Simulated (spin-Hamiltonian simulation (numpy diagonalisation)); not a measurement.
# Angular dependence of the EPR lines of Ag²⁺

Each point is a computed resonance of Ag²⁺ at 94 GHz for one direction of the field in the zx plane. Spin S = 1/2; g⊥ = 2.0872 and g∥ = 2.3047. Nuclei are left out.

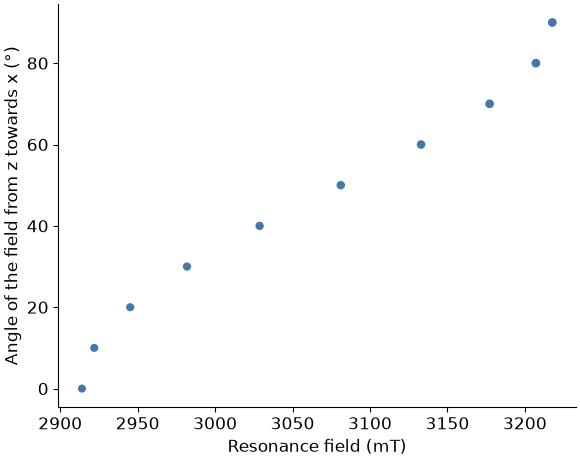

A spin 1/2 has one line at each angle. It sits at 2914.1 mT with the field along z and at 3217.7 mT along x, which gives g = 2.305 and 2.087 by hν = g μ_B B. In between g follows g² = gz² cos²θ + gx² sin²θ.
